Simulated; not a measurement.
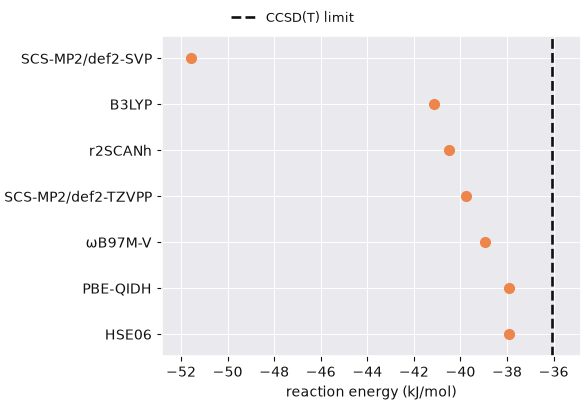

Electronic reaction energy of CH₇BN₂O (COB(N)N) + H₂O (O) → CH₆BNO₂ (COB(N)O) + NH₃ (N) (SMILES in brackets) at several levels (functionals in def2-TZVPP unless a basis is named), isolated molecules at PBE0-D4 triple-zeta geometries, minima by their frequencies, no zero-point or thermal terms. The line is frozen-core CCSD(T) at the basis limit (MP2 extrapolated from triple and quadruple zeta, plus CCSD(T) less MP2 in a smaller set). PBE-QIDH holds a correlation term that converges slowly with the basis, so part of the distance to the limit is basis error. No dispersion term is added to B3LYP, r2SCANh, PBE-QIDH and HSE06. The distance of SCS-MP2/def2-SVP and SCS-MP2/def2-TZVPP to the limit includes basis error.

> What range do the values span, the line included?

From −51.6 kJ/mol (SCS-MP2/def2-SVP) to −36.1 kJ/mol (CCSD(T) limit).

> What do zero-point energy and temperature add?

Zero-point change 4.8 kJ/mol; at 298.15 K and 1 bar the CCSD(T) limit plus thermal terms gives an enthalpy of reaction of −33.4 and a free energy of −30.2 kJ/mol (harmonic PBE0-D4 modes, ideal gas).

Known limits of this run: one conformer of each flexible molecule.
